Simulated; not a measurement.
## Ga2SbAs: single-point calculation

System: Ga2SbAs (P-4m2, 4 atoms in the cell).
Method: DFT, r2SCAN, plane waves, PAW.

The structure was built on a prototype by a generator; it need not be a known phase. The geometry comes from this level: r2SCAN.

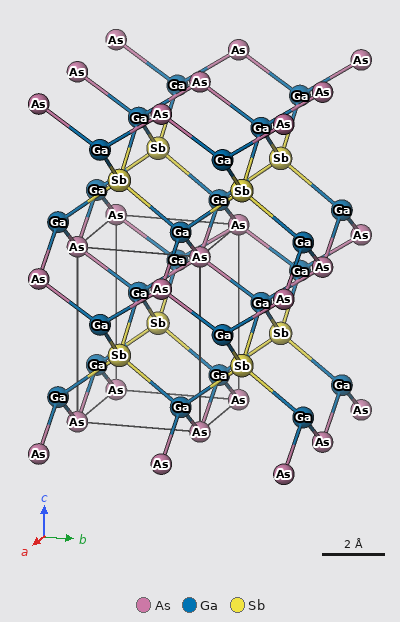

Fig. 1: The structure (ball-and-stick view of the cell of the calculation, repeated 2 × 2 × 2, seen slightly off an axis). Near neighbours in the crystal (not all of them lie inside the picture): As has 4 Ga at 2.50 Å; Ga has 2 As at 2.50 Å and 2 Sb at 2.62 Å; Sb has 4 Ga at 2.62 Å.

### Input
```yaml
crystal:
  lattice:
    - [4.1783220452, 0.0, 0.0]
    - [0.0, 4.1783220452, 0.0]
    - [0.0, 0.0, 5.8968010776]
  atoms:
    - { symbol: As, position: [0.0, 0.0, 0.0] }
    - { symbol: Ga, position: [0.0, 0.5, 0.7670796074] }
    - { symbol: Sb, position: [0.5, 0.5, 0.5] }
    - { symbol: Ga, position: [0.5, 0.0, 0.2329203926] }
kpoints:
  mp_grid: { grid: [4, 4, 4] }
hamiltonian:
  xc: r2scan
scf:
  occupations: { method: fermi_dirac, width: 0.02 }
  n_extra_bands: 5
  mixing: { beta: 5.0 }
  max_iter: 84
output:
  forces: true
  stress: true
  eigenvalues: true
```

Launched with:
```bash
dft run input.yaml --threads 4 --pin off --max-ram 3686MiB --backend cpu --events-out ev --progress --plain --runs-dir out
```

### The program's output
```
Error: invalid value for `scf.mixing.beta`: must be finite and in (0, 1]; got 5
```

### What the run reported

- outcome: refused by the program
- space group (tolerance 0.01 Å): P-4m2 (115)
- hardware: 4 CPU threads, shared host

Some settings of this run were drawn to be unusual or wrong. The program refused the input: “invalid value for `scf.mixing.beta`: must be finite and in (0, 1]; got 5”

Time and hardware: the run behind this (4 atoms in its input) lasted 0.01 s of wall time on 4 threads (processor not recorded). The program was a development build.
